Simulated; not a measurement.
# Al(111) with 4 layers of random Al-Au, 2x2: scattering by chemical disorder

Wanted: resistance against the alloy's length, first Al(111) with 4 layers of random Al-Au, 2x2.

Calculated with an electronic-structure code; plane-wave DFT, PBE, PAW files; ballistic transport by layer matching (Landauer), zero bias; PAW set soft_1.

## (1) Set-up

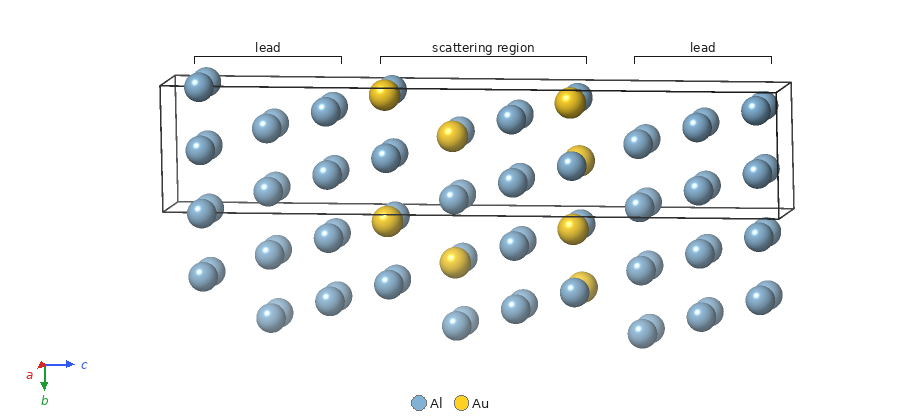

Start, viewed from the side, with the c axis across the page; aluminium light blue, gold yellow. 1×2×1 cells are drawn.

The cell holds 40 atoms: 36 Al and 4 Au. Cell: a = 5.725 Å, b = 5.725 Å, c = 23.429 Å, α = 93.5°, β = 86.5°, γ = 120.0°. It derives from Al. Regions: lead, 24 atoms (24 Al); scattering region, 16 atoms (4 Au and 12 Al). The structure is stacked along c, and the current runs across the ab planes.

## (2) With 4 alloy layers

In 4 layers a share of 0.25 of the sites is given to Au at random. The layers about the cell's end stay perfect and serve as the lead. Disorder leaves little or no symmetry, which makes such runs dear. Energies from -0.05 to 0.05 eV in steps of 0.05 eV are too few for the program's thermal sum, so it prints no conductance; for a metal the transmission near the Fermi level serves, at a fraction of the cost.

Input file input.yaml:

```yaml
crystal:
  lattice:
    - [5.7246940741, 0.0, 0.0]
    - [-2.862347037, 4.957730497, 0.0]
    - [1.4311735185, -0.8262884162, 23.3709656917]
  atoms:
    - { symbol: Al, position: [0.9916666667, 0.0083333333, 0.05] }
    - { symbol: Al, position: [0.9916666667, 0.5083333333, 0.05] }
    - { symbol: Al, position: [0.4916666667, 0.0083333333, 0.05] }
    - { symbol: Al, position: [0.4916666667, 0.5083333333, 0.05] }
    - { symbol: Al, position: [0.1416666667, 0.3583333333, 0.15] }
    - { symbol: Al, position: [0.1416666667, 0.8583333333, 0.15] }
    - { symbol: Al, position: [0.6416666667, 0.3583333333, 0.15] }
    - { symbol: Al, position: [0.6416666667, 0.8583333333, 0.15] }
    - { symbol: Al, position: [0.2916666667, 0.2083333333, 0.25] }
    - { symbol: Al, position: [0.2916666667, 0.7083333333, 0.25] }
    - { symbol: Al, position: [0.7916666667, 0.2083333333, 0.25] }
    - { symbol: Al, position: [0.7916666667, 0.7083333333, 0.25] }
    - { symbol: Au, position: [0.9416666667, 0.0583333333, 0.35] }
    - { symbol: Al, position: [0.9416666667, 0.5583333333, 0.35] }
    - { symbol: Al, position: [0.4416666667, 0.0583333333, 0.35] }
    - { symbol: Al, position: [0.4416666667, 0.5583333333, 0.35] }
    - { symbol: Al, position: [0.0916666667, 0.4083333333, 0.45] }
    - { symbol: Al, position: [0.0916666667, 0.9083333333, 0.45] }
    - { symbol: Au, position: [0.5916666667, 0.4083333333, 0.45] }
    - { symbol: Al, position: [0.5916666667, 0.9083333333, 0.45] }
    - { symbol: Al, position: [0.2416666667, 0.2583333333, 0.55] }
    - { symbol: Al, position: [0.2416666667, 0.7583333333, 0.55] }
    - { symbol: Al, position: [0.7416666667, 0.2583333333, 0.55] }
    - { symbol: Al, position: [0.7416666667, 0.7583333333, 0.55] }
    - { symbol: Au, position: [0.8916666667, 0.1083333333, 0.65] }
    - { symbol: Al, position: [0.8916666667, 0.6083333333, 0.65] }
    - { symbol: Al, position: [0.3916666667, 0.1083333333, 0.65] }
    - { symbol: Au, position: [0.3916666667, 0.6083333333, 0.65] }
    - { symbol: Al, position: [0.0416666667, 0.4583333333, 0.75] }
    - { symbol: Al, position: [0.0416666667, 0.9583333333, 0.75] }
    - { symbol: Al, position: [0.5416666667, 0.4583333333, 0.75] }
    - { symbol: Al, position: [0.5416666667, 0.9583333333, 0.75] }
    - { symbol: Al, position: [0.1916666667, 0.3083333333, 0.85] }
    - { symbol: Al, position: [0.1916666667, 0.8083333333, 0.85] }
    - { symbol: Al, position: [0.6916666667, 0.3083333333, 0.85] }
    - { symbol: Al, position: [0.6916666667, 0.8083333333, 0.85] }
    - { symbol: Al, position: [0.8416666667, 0.1583333333, 0.95] }
    - { symbol: Al, position: [0.8416666667, 0.6583333333, 0.95] }
    - { symbol: Al, position: [0.3416666667, 0.1583333333, 0.95] }
    - { symbol: Al, position: [0.3416666667, 0.6583333333, 0.95] }
kpoints:
  mp_grid: { grid: [5, 5, 1] }
hamiltonian:
  xc: pbe
  pseudopotentials: { kind: paw, paw: { folder: soft_1 } }
scf:
  occupations: { method: fermi_dirac, width: 0.1 }
output:
  transmission:
    leads: [[0, 4]]
    kmesh: [10, 10]
    e_range: [-0.05, 0.05]
    de: 0.05
  write_potential: true
  write_density: true
  volumetric_format: npy
```

Launch:

```console
dft run input.yaml --threads 4 --pin off --max-ram 15360MiB --backend cpu --events-out ev --progress --plain --runs-dir out
```

Numbers of over 12 decimals in the logs are rounded to 6 here.

What it wrote:

```text
Engine: dft, aarch64-unknown-linux-gnu
Pseudopotentials: kind: paw
Pseudopotential: Al, paw, valence charge 3, recommended cutoff 420 eV (normal), soft_1/Al.paw
Pseudopotential: Au, paw, valence charge 19, recommended cutoff 420 eV (normal), soft_1/Au.paw
Functional definition: PBE
  parameter kappa = 0.804
  parameter beta = 0.066725
  exchange = pbe_x(kappa = kappa, mu = beta*pi^2/3)
  correlation = pbe_c(beta = beta)
Crystal: 40 atoms, lattice volume = 663.303 Å³
Basis set: ecut = 420 eV, 13043 PW (Γ)
Bands: 132, of which v1, the nominal top of the filled ones, is band 92 counted from 1 (91 counted from 0)
Symmetry: 2 space group operations
Space group: Cm (ITA 8), of the structure as read, at distance tolerance 8.7e-5 Å
k-points: 9 of 25 (time reversal used)
Non-local potential: Al, projectors of the file, l = 0: 2, l = 1: 2, l = 2: 1
Non-local potential: Au, projectors of the file, l = 0: 3, l = 1: 2, l = 2: 2, l = 3: 1
PAW form: soft (Blöchl's): semilocal exchange-correlation on the pseudo side does not see the compensation charge
PAW one-centre angular grid: Al, 110 points (default); XC on 64 Gauss nodes
PAW one-centre angular grid: Au, 590 points (default); XC on 64 Gauss nodes
Initial density: superposition of atomic densities (chi_scale 0.1, normalization cell, long waves of neutral atoms (reshape's long-wave potential 8.25 eV rms, cloud 2.57 Å wide))
Initial wavefunctions: pseudopotential atomic-orbital guess
Functional: x = pbe(κ = 0.804, μ = 0.219515), c = pbe(β = 0.066725)
SCF iter   1: F=—  HF=-72028.042628 eV  |F-HF|=—  |Δ(HF+E_count)|=         —  Δρ=2.23e-1  dr2=1.94e3  ethr=3.10e-3  ⟨swp⟩=7.3  Hψ=5529  notcnv=0  defer=11
preconditioner: auto → Kerker (q_TF=auto, 2.203 Å⁻¹)  [metal: Δε(μ)=0.024 eV  Ē_g=6.404 eV  σ=0.100 eV  W_gap=0.06  n_scr=106 (ndim 8)  ℏωp=17.8 eV  f_vac=0.000  D(μ)=20.79/eV (n_scr^D=144)]
SCF iter   2: F=—  HF=-71978.360604 eV  |F-HF|=—  |Δ(HF+E_count)|=    4.97e1  Δρ=9.74e-2  dr2=4.01e2  ethr=3.10e-3  ⟨swp⟩=4.4  Hψ=3103  notcnv=0  defer=40
SCF iter   3: F=—  HF=-71962.531434 eV  |F-HF|=—  |Δ(HF+E_count)|=    1.58e1  Δρ=3.54e-2  dr2=8.23e1  ethr=3.10e-3  ⟨swp⟩=3.9  Hψ=2950  notcnv=0  defer=57
SCF iter   4: F=—  HF=-71958.948560 eV  |F-HF|=—  |Δ(HF+E_count)|=    3.58e0  Δρ=1.85e-2  dr2=2.28e1  ethr=3.10e-3  ⟨swp⟩=3.4  Hψ=2035  notcnv=0  defer=85
SCF iter   5: F=—  HF=-71957.579378 eV  |F-HF|=—  |Δ(HF+E_count)|=    1.37e0  Δρ=7.55e-3  dr2=3.21e0  ethr=3.10e-3  ⟨swp⟩=3.0  Hψ=1746  notcnv=0  defer=87
SCF iter   6: F=—  HF=-71957.378113 eV  |F-HF|=—  |Δ(HF+E_count)|=   2.01e-1  Δρ=3.50e-3  dr2=7.48e-1  ethr=1.75e-3  ⟨swp⟩=2.6  Hψ=1381  notcnv=0  defer=79
SCF iter   7: F=—  HF=-71957.335268 eV  |F-HF|=—  |Δ(HF+E_count)|=   4.28e-2  Δρ=1.93e-3  dr2=2.12e-1  ethr=4.07e-4  ⟨swp⟩=1.0  Hψ=1136  notcnv=0  defer=79
SCF iter   8: F=—  HF=-71957.327277 eV  |F-HF|=—  |Δ(HF+E_count)|=   7.99e-3  Δρ=1.25e-3  dr2=1.02e-1  ethr=1.15e-4  ⟨swp⟩=1.2  Hψ=1200  notcnv=0  defer=77
SCF iter   9: F=—  HF=-71957.320603 eV  |F-HF|=—  |Δ(HF+E_count)|=   6.67e-3  Δρ=4.07e-4  dr2=1.10e-2  ethr=5.52e-5  ⟨swp⟩=1.0  Hψ=1140  notcnv=0  defer=77
SCF iter  10: F=—  HF=-71957.319956 eV  |F-HF|=—  |Δ(HF+E_count)|=   6.48e-4  Δρ=6.69e-5  dr2=9.48e-5  ethr=5.98e-6  ⟨swp⟩=1.3  Hψ=1271  notcnv=0  defer=77
SCF iter  11: F=—  HF=-71957.320063 eV  |F-HF|=—  |Δ(HF+E_count)|=   1.08e-4  Δρ=1.34e-5  dr2=5.08e-6  ethr=5.15e-8  ⟨swp⟩=2.4  Hψ=1719  notcnv=0  defer=77
SCF iter  12: F=—  HF=-71957.320063 eV  |F-HF|=—  |Δ(HF+E_count)|=   8.52e-7  Δρ=3.44e-6  dr2=4.13e-7  ethr=2.76e-9  ⟨swp⟩=2.0  Hψ=1611  notcnv=0  defer=77
SCF iter  13: F=-71957.320063 eV  HF=-71957.320063 eV  |F-HF|=1.78e-8  |Δ(HF+E_count)|=   3.70e-8  Δρ=9.92e-7  dr2=2.00e-8  ethr=5.43e-11  ⟨swp⟩=15.1  Hψ=5217  notcnv=0
SCF 1 converged in 13 iterations: F = -71957.320063 eV  dr2 = 2.00e-8
  greatest PAW one-centre occupation: 1.000 electrons in one spin orbital (limit 2), on the Au atom at site 18 (counted from 0), in its partial waves of l = 0
transmission: 92 of 899 steps passed
transmission: 180 of 899 steps passed
[...]
transmission: 899 of 899 steps passed
SCF converged after 13 iterations
Free energy (F): -71957.320063 eV
Harris-Foulkes:  -71957.320063 eV  (|F-HF|=1.78e-8)
Internal energy: -71956.811534 eV  (E = F + TS)
E sigma→0 (E₀):  -71957.065798 eV
Entropy (-TS):   -0.508529 eV (-12.713 meV/atom)
Fermi energy:    9.407152 eV
--- Per-component energies (eV) ---
  E_band       = -1240.444035
  E_kinetic    = 3116.575427
  E_local      = -28471.956967  (includes V_loc(G=0)·N_el)
  E_nonlocal   = 739.191828
  E_hartree    = 13588.408688
  E_xc         = -2220.700351
  E_vxc        = -2100.109119  (∫ρ·V_xc dr)
  E_paw        = -55817.715268  (= ΣΔE_a)
  E_vpaw       = -1700.965615  (= ΣTr[D̂ρ^β])
  E_aug_tail   = 0.006657  (compensation charges beyond the density's cutoff)
  E_ewald      = -2890.621548
  E_smearing   = -0.508529  (= −TS)
  E_closure    = 0.000000  (closes the sum)
  Σ components = -71957.320063   (vs F -71957.320063, Δ=0.00e0)
--- Band table (eV; the first three rows and the last of 9) ---
  k-point 0: bands = [... 88 lower, 7.9857, 8.2366, 8.2693, 8.4017, 8.4566, 8.4710, 8.5752, 8.9834, ... 36 higher]
  k-point 1: bands = [... 88 lower, 8.3918, 8.5646, 8.6731, 8.6953, 8.7967, 8.8608, 8.9843, 9.2893, ... 36 higher]
  k-point 2: bands = [... 88 lower, 9.3871, 9.4572, 9.4686, 9.6456, 9.6670, 9.7549, 9.8162, 9.9582, ... 36 higher]
  k-point 8: bands = [... 88 lower, 9.3641, 9.3704, 9.5350, 9.5726, 9.6583, 9.7659, 9.7986, 9.8352, ... 36 higher]
--- Transmission ---
  basis      : 253 plane waves across, 29 finite elements along
  points     : 31, standing for a mesh of 10 x 10
  energies   : 3 from -0.050000 to 0.050000 eV about the Fermi level, 0.050000 eV apart; the leads are filled to 0.000000 eV, and channels, transmission and decay are at 0.000000 eV
  crystal 0  : Al4, at the sites [0, 4], period 2.3371 Å, over 14.02 Å; its Hamiltonian steps by up to 26.4 meV: too much for a lead, lay more layers or, if its atoms are ordered, name the step of that order
    offset         : up to 0.0000 Å between an atom of the period and one for which it stands
    channels       : 5.410000e0 a spin
    conductance    : none, the energies end too early or step too widely for 300 K: set another output.transmission.e_range or a lower de, or, where they end at an eighth of basis.ecutwfc, a higher one
  junction   : crystal 0 to crystal 0, 0.70 to 21.73 Å
    transmission   : 3.079007e0 a spin
    conductance    : none, the energies end too early or step too widely for 300 K: set another output.transmission.e_range or a lower de, or, where they end at an eighth of basis.ecutwfc, a higher one
```

Wall time 3 min (4 threads of Arm Neoverse V2, shared host); peak memory 2.1 GiB; 11 min of CPU time.

This step gave:

```yaml
free_energy: -71957.3201 eV
energy_at_zero_smearing: -71957.0658 eV
fermi_energy: 9.407 eV
cell_area: 28.38 Å²
transmission_per_spin_nearest_the_fermi_level: 3.079
open_channels_per_spin_nearest_the_fermi_level: 5.41
step_of_the_lead_s_potential: 26.4 meV
```

Per spin. The transmission, zone mean by energy, zero at the Fermi level:

| energy (eV) | transmission, zone mean |
| --- | --- |
| -0.0500 | 2.99 |
| 0.0000 | 3.08 |
| 0.0500 | 3.15 |

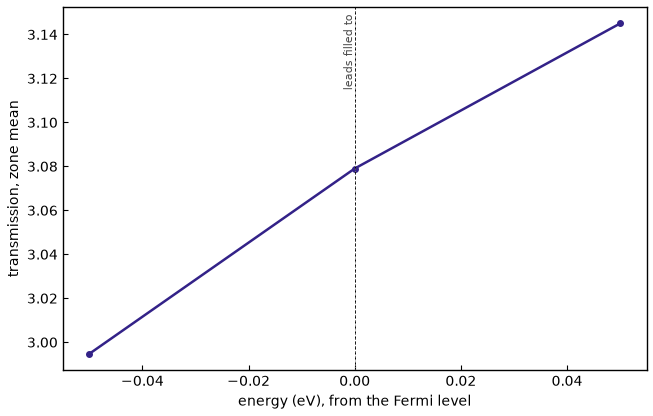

Transmission, zone mean against energy.

Per spin. Open channels, zone mean, lead against energy, zero at the Fermi level:

| energy (eV) | open channels, zone mean, lead |
| --- | --- |
| -0.0500 | 5.23 |
| 0.0000 | 5.41 |
| 0.0500 | 5.59 |

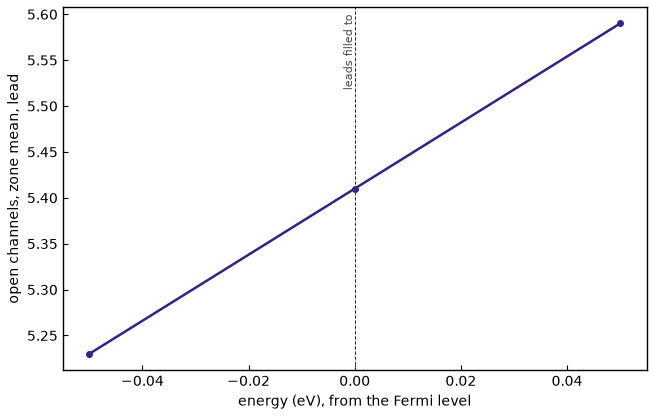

Open channels, zone mean, lead, plotted against energy.

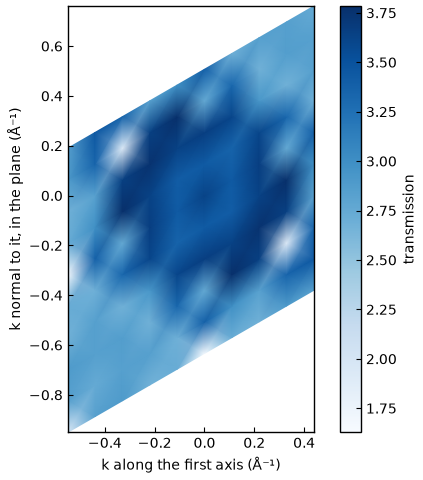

Transmission over k1 and k2. At 0.0000 eV from the Fermi level.

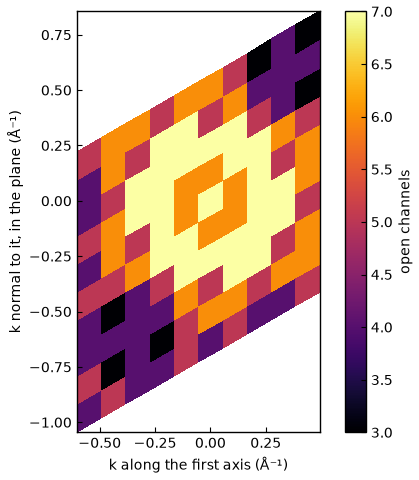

Open channels over k1 and k2. At 0.0000 eV from the Fermi level.

Over the solved energies the transmission per spin lies between 2.99 and 3.15, out of 5.41 channels of the lead on average (up to 5.59). The log calls the step of a lead's potential too much.

[end of part 1 of 2]

[Logs are printed without paths, hosts, clocks, repeated set-up lines and the standing remarks that a program may print on its own settings, such as how far it seeks lower states.]

[Hosts, paths, dates, database ids (printed as entryN), source tags and the programs' standing remarks are cut or masked in the printed files.]
